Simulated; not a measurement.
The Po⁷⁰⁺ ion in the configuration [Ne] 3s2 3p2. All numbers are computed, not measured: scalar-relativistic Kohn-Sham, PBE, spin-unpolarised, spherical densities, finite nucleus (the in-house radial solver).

```
Z 84
configuration [Ne] 3s2 3p2
relativity scalar-relativistic
functional pbe,pbe
spin unpolarised
nucleus finite rms 5.5628 fm
c 137.035999084
```

Wanted: the electron density ρ(r) on a logarithmic scale.

The density falls from 1.5×10⁶ electrons/bohr³ at the inner end (r = 0.00060 bohr) to 0.001 at r = 0.479 bohr, a common measure of the size of an atom or ion. The steps in the slope mark the shells; the radial density has its minima at 0.021 bohr.

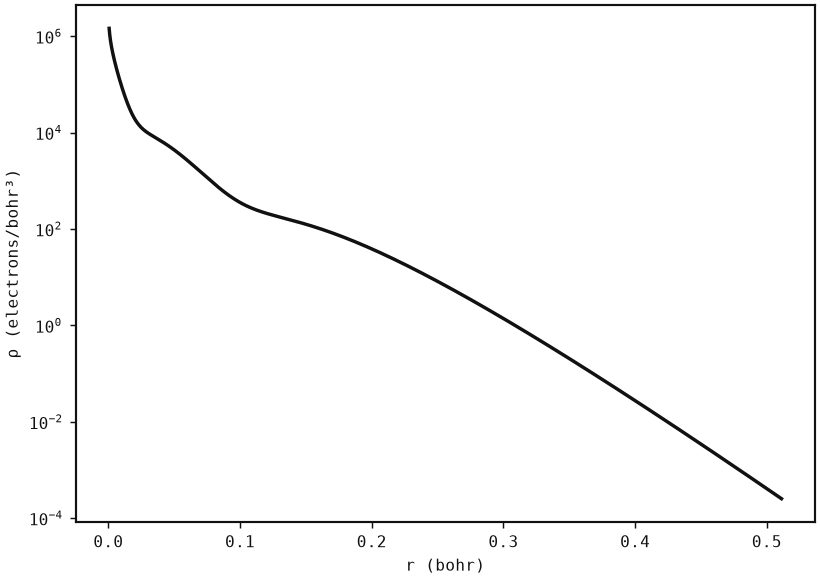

The run behind this took 0.04 s (wall time) on one thread (processor not recorded).
